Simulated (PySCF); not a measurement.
Excited-state calculation, with input and output: C₄H₅B

The run: excited-state calculation of C₄H₅B, SMILES C#CBC=C. Method and program: CIS/def2-TZVP, RHF (PySCF 2.14.0).

The geometry comes from this level: GFN2-xTB.

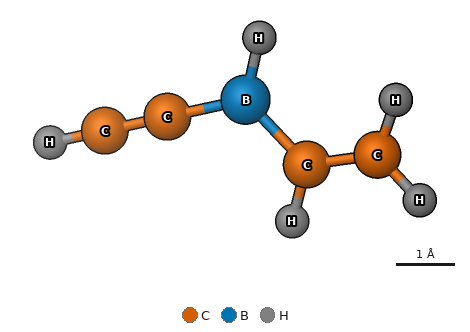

**Figure 1.** The structure (ball-and-stick view, seen at a tilt). Bond lengths as drawn: B–C 1.50 to 1.55 Å, B–H 1.17 Å, C–C 1.21 to 1.33 Å and C–H 1.05 to 1.09 Å.

The input (calc.py):
```python
from pyscf import gto, tdscf

mol = gto.M(
    atom='''
C     -2.831600     0.050820     0.585900
C     -1.627700    -0.000740     0.638860
B     -0.126330    -0.061280     0.696930
C      0.687520     0.030350    -0.618850
C      2.019100    -0.014260    -0.664560
H     -3.881880     0.095850     0.545340
H      0.413040    -0.174080     1.731410
H      0.160460     0.136720    -1.561970
H      2.608740    -0.115930     0.233310
H      2.578660     0.052540    -1.586370
''',
    verbose=3,
    spin=0,
    basis='def2-tzvp',
    max_memory=1860,
)

mf = mol.RHF()
mf.conv_tol = 1e-10
mf.kernel()
if not mf.converged:
    mf = mf.newton().run(mf.mo_coeff, mf.mo_occ)

e_final = mf.e_tot
print('E(%s) = %.9f' % ('CIS', e_final))

td = tdscf.TDA(mf)
td.nstates = 3
td.kernel()
td.analyze()
roots = td.e * 27.211386
osc = td.oscillator_strength()
print('state   eV      nm      f')
for i, (w, f) in enumerate(zip(roots, osc), 1):
    print('%3d %9.4f %8.1f %9.5f' % (i, w, 1239.842 / w, f))
```

Machine: 1 thread of Arm Neoverse V1, 24 GiB of memory available, shared host.

Launch command:
```bash
OMP_NUM_THREADS=1 python calc.py
```

What the program printed:
```
converged SCF energy = -179.055205416805
E(CIS) = -179.055205417
Excitation energies (eV)
[4.68732311 5.7968851  6.72029124]

** Singlet excitation energies and oscillator strengths **
state   eV      nm      f
  1    4.6873    264.5   0.00014
  2    5.7969    213.9   0.27309
  3    6.7203    184.5   0.45007
```

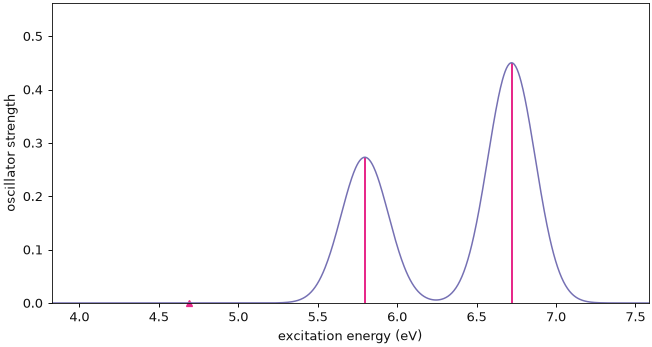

**Figure 2.** Computed excitations as sticks (degenerate states added up, dark ones marked on the axis), with a Gaussian envelope of 0.35 eV full width at half maximum, scaled to the tallest. Of the 3 states the lowest lies at 4.69 eV (f = 0.000); the strongest line is at 6.72 eV, or 184 nm (f = 0.450).

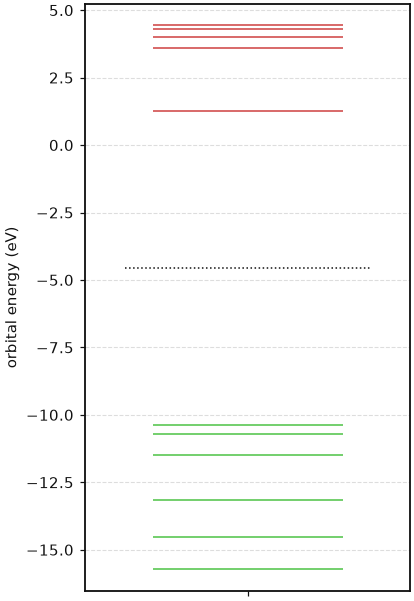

**Figure 3.** Orbital energies near the frontier (SCF reference); the dotted line parts filled from empty levels, and levels within 0.02 eV of each other stand side by side. Highest filled −10.36 eV, lowest empty 1.25 eV, 11.61 eV apart.

Key numbers:

```csv
quantity,value
outcome,converged
total energy,−179.055205 hartree
basis functions,185
HOMO of the SCF reference,−10.36 eV
LUMO of the SCF reference,1.25 eV
lowest excitation,4.69 eV
wall time,2.7 min
peak memory,1.3 GiB
```
